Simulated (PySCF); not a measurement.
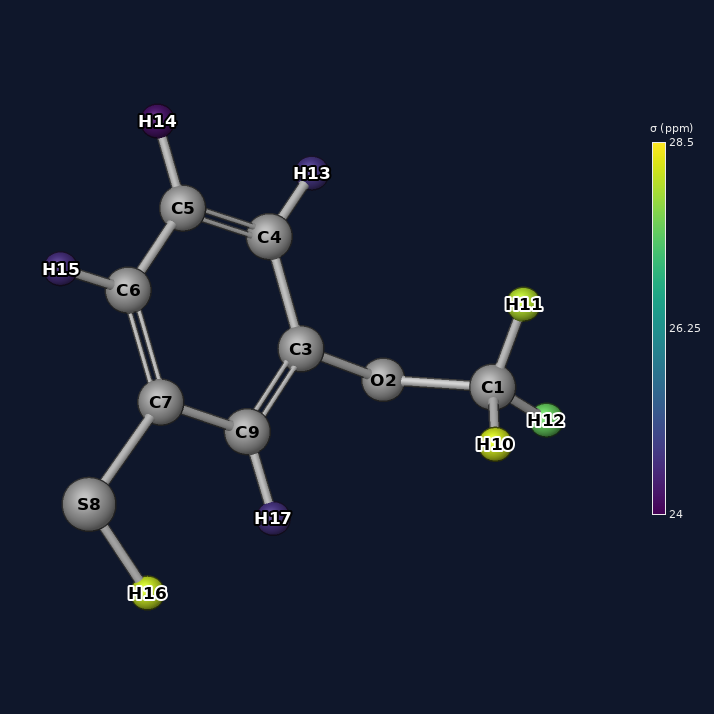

Atoms are coloured by their isotropic NMR shieldings (H only, the others grey). Geometry: an image of a reaction path computed with GFN2-xTB, not a minimum. Level of theory: GIAO PBE0/pcSseg-1 NMR shielding, non-relativistic, gas phase (PySCF 2.14.0).

Which H atom is the most shielded (lowest chemical shift)?

H10 (28.15 ppm).

Which H atom is the least shielded (highest chemical shift)?

H14 (24.23 ppm).

How wide is the range of H shifts?

3.92 ppm.

Give the isotropic NMR shieldings of the H atoms atom by atom.

| atom | σ (ppm) |
| --- | --- |
| H10 | 28.15 |
| H11 | 27.99 |
| H12 | 27.44 |
| H13 | 24.69 |
| H14 | 24.23 |
| H15 | 24.60 |
| H16 | 28.09 |
| H17 | 24.66 |

Run time: the PBE0/pcSseg-1 NMR shielding run behind this (17 atoms in its input) took 29 s of wall time on one thread of Intel Xeon Platinum 8581C, with a peak memory of 0.89 GiB. The host was shared with other jobs, which can slow a run.
